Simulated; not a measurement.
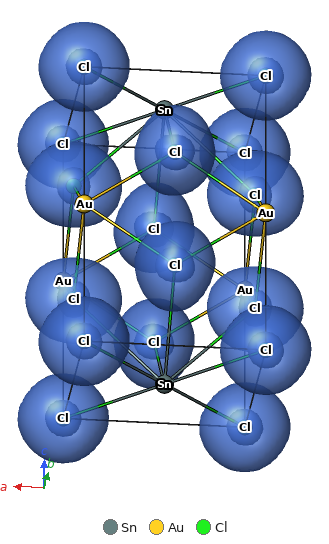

SnAuCl₅. Isosurface of the ELF at 0.75 (blue), seen at an oblique angle. Core shells and regions of very low density are left out. Sticks mark near contacts.

Space group P4/mmm; a cell that goes back to a database of computed crystals (as listed there, or changed since), not necessarily the ambient phase; started from the MgPPd5-123 prototype, which need not be the ambient phase.

Level of theory: DFT, r2SCAN+rVV10, plane waves, PAW.

In a PAW calculation such maps are meaningful between the atoms, not at the nuclei.

**Where are the electrons localised?**

The surface consists of five regions wrapped around Cl (the valence shell of each), counted in one cell of 7 atoms. Any copies at cell faces, edges or corners count once. Profiles from the grid: Au–Cl (2.73 Å): the ELF peaks at about 0.85 in the valence shell of Cl, 0.8 Å from its nucleus, and drops to about 0.15 between the two atoms. Sn–Cl (3.15 Å): the ELF is about 0.15 at the midpoint (no localised pair shows between them).

Run time: the r2SCAN+rVV10 relaxation behind this (7 atoms in its input) took 70 s of wall time on 4 threads of Arm Neoverse V1, with a peak memory of 1.1 GiB. The host was shared, so the time is rough. The program was a development build.
